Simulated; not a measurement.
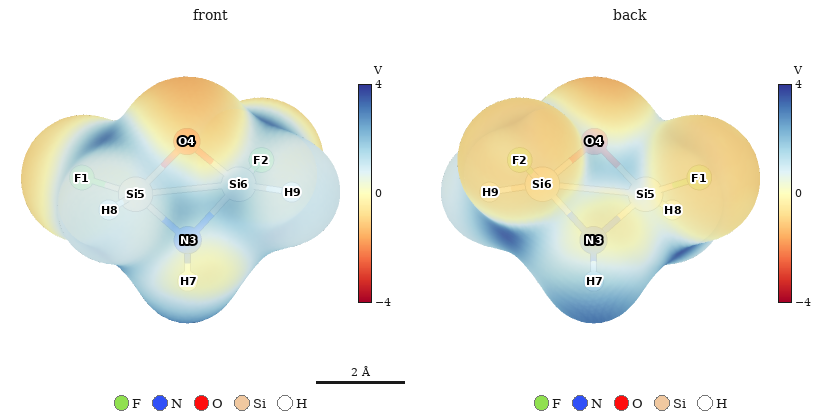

Figure 1: F$_{2}$H$_{3}$NOSi$_{2}$. The molecular electrostatic potential painted on the density surface at 0.004 e/bohr³, seen from the front and from behind; red is negative and blue positive.

Geometry: PBE0-D3(BJ)/def2-SVP.

These are results of an electronic-structure code, isolated molecule in a Gaussian basis; Kohn-Sham density functional theory, functional PBE0, not measurements.

Input

```
crystal:
  periodic: [false, false, false]
  atoms:
    - {symbol: F, position_ang: [-0.677925, 2.200155, 0.220572]}
    - {symbol: F, position_ang: [2.469319, -0.096843, -1.490986]}
    - {symbol: "N", position_ang: [0.470529, -0.366077, 0.485662]}
    - {symbol: O, position_ang: [1.937760, 1.501829, 0.676805]}
    - {symbol: Si, position_ang: [0.319317, 1.258379, 1.067554]}
    - {symbol: Si, position_ang: [2.127721, -0.061474, 0.084093]}
    - {symbol: H, position_ang: [-0.164623, -1.141544, 0.358430]}
    - {symbol: H, position_ang: [-0.017347, 1.489142, 2.484301]}
    - {symbol: H, position_ang: [3.186306, -0.849023, 0.742067]}
basis:
  gaussian:
    orbitals: def2-SVPD
magnetization:
  spin_polarized: false
  initial_magnetization: 0
hamiltonian:
  xc: {name: PBE0}
output: {forces: true, orbitals: {seedname: orbitals}}
```

Command:

```sh
dft run input.yaml --threads 2 --pin off --max-ram 4350MiB --events-out events.jsonl --progress --plain --runs-dir runs
```

Q: Which sites attract a positive test charge, and which a negative one?

A: A positive charge is drawn to the negative regions and a negative charge to the positive ones. The most negative region (about −1.4 V, or −32 kcal/mol for a unit charge) lies over O4, the most positive (about +3.3 V, or +76 kcal/mol for a unit charge) over Si5 and Si6. O4 is a likely acceptor of a hydrogen bond.

The run behind this (9 atoms in its input) took 8.1 s (wall time) on 2 threads of Intel Xeon Platinum 8259CL (Skylake/Cascade Lake). The host was shared, and the program was a development build.
